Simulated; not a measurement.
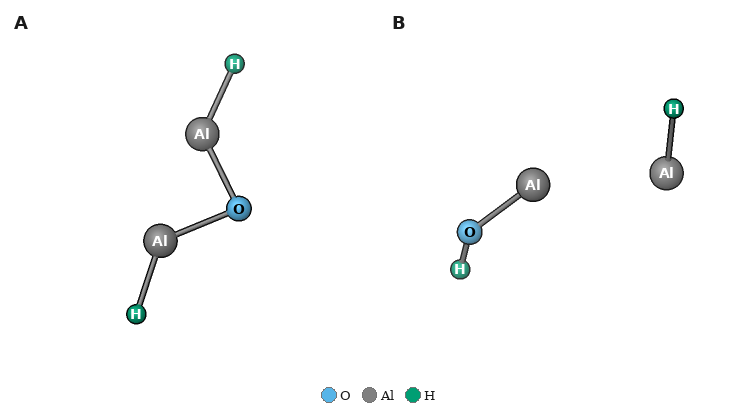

2 stationary structures of one formula. Geometries: PBE0-D4/def2-TZVP. Electronic energies: B3LYP-D4/def2-TZVPP, without zero-point energy. No frequency run is at hand to confirm each as a minimum.

Which structure is the most stable?

Answer. A is lowest (C2v); B lies 20.7 kcal/mol above it (Cs).

Give E(B) − E(A) in kcal/mol at these levels too: PBE0-D4/def2-TZVPP; PBE0-D4/def2-TZVP; PBE-D4/def2-TZVPP; r2SCAN-D4/def2-TZVPP; ωB97M-V/def2-TZVPP; RHF-CCSD(T) (frozen core)/def2-TZVPP; B3LYP-D4/def2-TZVPP.

| level | E(B) − E(A) (kcal/mol) |
| --- | --- |
| PBE0-D4/def2-TZVPP | +21.9 |
| PBE0-D4/def2-TZVP | +22.9 |
| PBE-D4/def2-TZVPP | +20.6 |
| r2SCAN-D4/def2-TZVPP | +27.9 |
| ωB97M-V/def2-TZVPP | +22.4 |
| RHF-CCSD(T) (frozen core)/def2-TZVPP | +23.1 |
| B3LYP-D4/def2-TZVPP | +20.7 |

Run times: 14 timed runs behind this (inputs of 5 atoms) needed 0.55 to 20 s of wall time each (median 1.1 s), on 2 threads of Intel Xeon 6975P-C. The hosts were shared with other jobs. The program was a development build.
